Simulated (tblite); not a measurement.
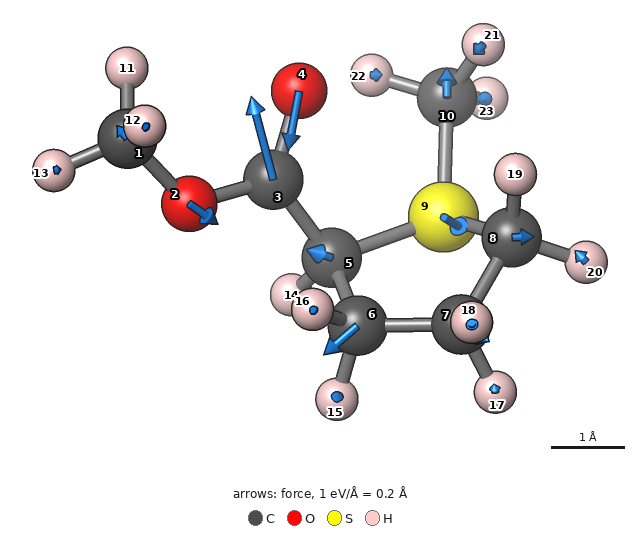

Starting geometry of C7H13O2S (charge +1) with the computed forces as blue arrows. The picture is a ball-and-stick view, seen at a tilt.

The calculation used GFN2-xTB geometry optimisation, gas phase (tblite 0.8.0). 

> What follows when this structure is relaxed?

It isn't relaxed: the largest force vector, on C3, is 6.13 eV/Å. The final displacements have little in common with the starting forces (cosine between the two patterns 0.05). The energy falls by 154.5 kJ/mol in 231 geometry steps. The atom that moves furthest after the best rigid fit is H16 (1.89 Å). By element the largest moves are H 1.89 Å, O 1.09 Å, C 1.04 Å, S 0.50 Å. Among the contacts that change: C5–S9 1.746 → 1.851 Å, C3–O4 1.276 → 1.201 Å, C8–S9 1.769 → 1.838 Å, C6–C7 1.460 → 1.522 Å. Among the angles between lasting bonds that change: C8–S9–C10 114.6° → 100.5°, C5–S9–C10 116.3° → 104.5°, O2–C3–O4 118.1° → 127.5°. Among other motions, torsion angles change about C1–O2 by about 80°, C3–C5 by about 75°, S9–C10 by about 60°.

Run time: the GFN2-xTB geometry optimisation behind this (23 atoms in its input) needed 5.2 s on one thread of Intel Xeon, with a peak memory of 0.18 GiB. The host was shared with other jobs.
